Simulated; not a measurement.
Consider HCN···ClH3Si.

| atom | x (Å) | y (Å) | z (Å) |
| --- | --- | --- | --- |
| C | -0.2211 | -0.2515 | -2.5426 |
| N | -0.5127 | -1.1051 | -3.2493 |
| H | 0.0501 | 0.5395 | -1.8718 |
| Si | 0.1080 | 0.0504 | 1.6137 |
| Cl | 0.5298 | 1.7055 | 0.4503 |
| H | 1.3237 | -0.2829 | 2.3873 |
| H | -0.2625 | -1.0551 | 0.7021 |
| H | -1.0153 | 0.3994 | 2.5104 |

Geometry: PBE0-D4/def2-TZVP.

Theory: RKS PBE0-D4/def2-TZVPPD.

Predict the electron density and electron localisation function between the atoms.

Cl5···H3 (2.64 Å): the density falls to about 0.06 e/Å³ on the way; the ELF dips to about 0.05 between them; a non-bonded, intermolecular contact.
C–N (1.15 Å): the density is about 3.7 e/Å³ at the midpoint; the ELF peaks at about 0.85 between the atoms (a short, multiple covalent bond).
Si–Cl (2.07 Å): the density is about 0.88 e/Å³ at the midpoint; the ELF peaks at about 0.85 between the atoms; a shared but strongly polarised pair.
C–H (1.07 Å): the density is about 2.1 e/Å³ at the midpoint; the ELF climbs to about 1 towards the hydrogen, as it does in any bond to H (a covalent bond by its length).

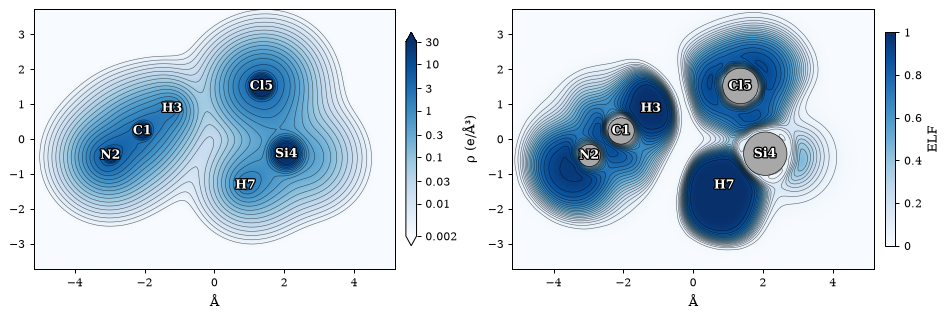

Computed electron density and electron localisation function on the plane of atoms Cl5, Si4 and H7, in this order. Grey discs cover the atomic cores in the ELF map. 

The PBE0-D4/def2-TZVPPD run behind this (8 atoms in its input) needed 2.4 s on 4 threads of Arm Neoverse V2. Launch command: `dft run in.yaml --threads 4 --pin off --events-out ev --progress --plain --max-ram 9574MiB`. The host was shared, and the program was a development build.
